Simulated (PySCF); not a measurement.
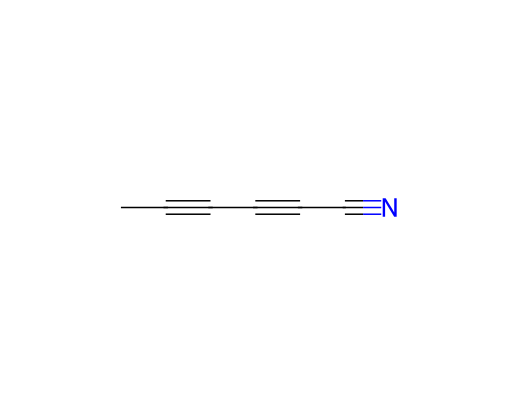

Figure made from data computed with PySCF.

2D structure.

### Transcribe the drawing into SMILES.

CC#CC#CC#N

### What is the molecular formula?

C6H3N.

The PBE0-D3(BJ)/def2-SVP geometry optimisation behind this (10 atoms in its input) needed 12 s of wall time on one thread (processor not recorded).
